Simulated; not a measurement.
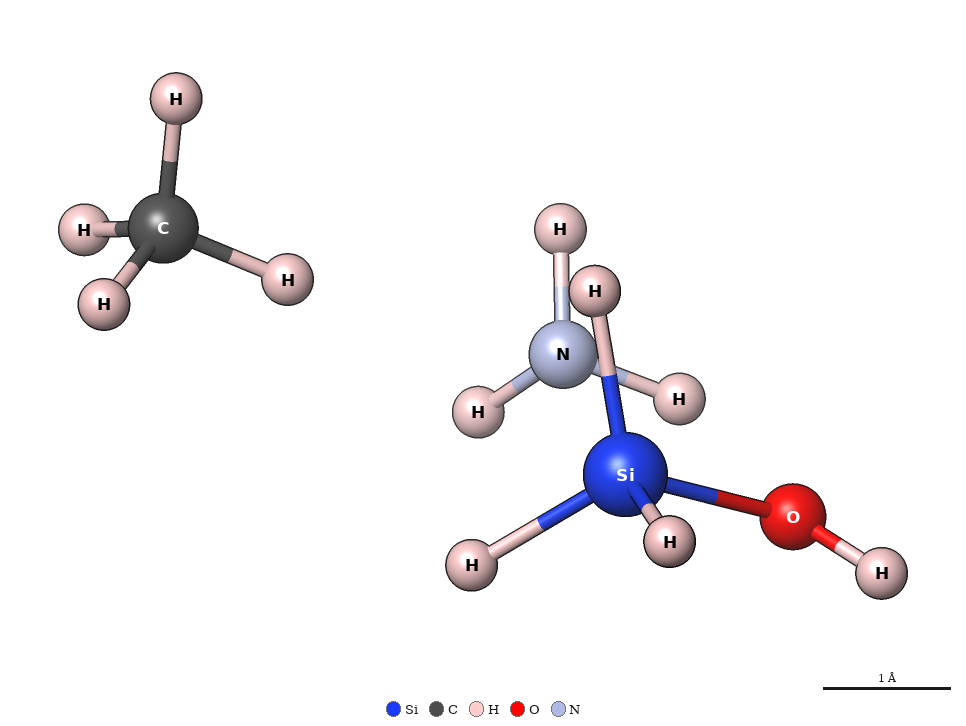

The picture shows a molecular structure as a ball-and-stick model. Every bond is drawn as one stick, whatever its order.

The computed structure is the end point of a PBE0-D4/def2-TZVP optimisation.

Description:

The species is CH11NOSi. Judged by distances it falls into 3 fragments: H4OSi, CH4, NH3. This geometry has C1 symmetry. Coordination: 1 Si tetrahedral; 1 C tetrahedral; 1 O bent; 1 N trigonal pyramidal.

A run of the PBE0-D4/def2-TZVP calculation behind this (15 atoms in its input) took 81 s on 8 threads of Arm Neoverse V2. The host was shared with other jobs. The program was a development build.
